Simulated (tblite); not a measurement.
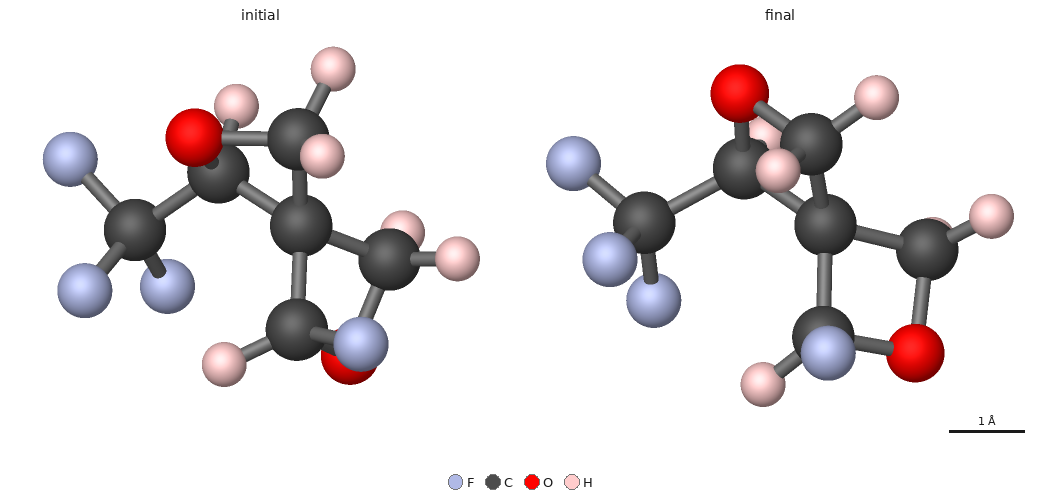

The structure of C6H6F4O2 before (left) and after (right) a relaxation, at one scale.

Style: ball-and-stick. Shown at a tilt.

Level of theory: GFN2-xTB geometry optimisation, gas phase in tblite 0.8.0. 

**What changed between the two?**

An H atom moves most after the best rigid fit: 0.88 Å. Largest moves by element: H 0.88 Å, O 0.86 Å, F 0.72 Å, C 0.32 Å. Some distances before and after: C–C 1.444 → 1.531 Å, C–C 1.468 → 1.536 Å, C–F 1.396 → 1.346 Å, C–F 1.376 → 1.332 Å. Bond angles that change, for instance: F–C–H 115.9° → 106.5°, C–O–C 85.7° → 92.7°, C–C–F 105.9° → 112.1°. Groups turn about C–C by about 40°, C–C by about 40°, C–O by about 40°. Over 94 geometry steps the energy falls by 1.686 eV.
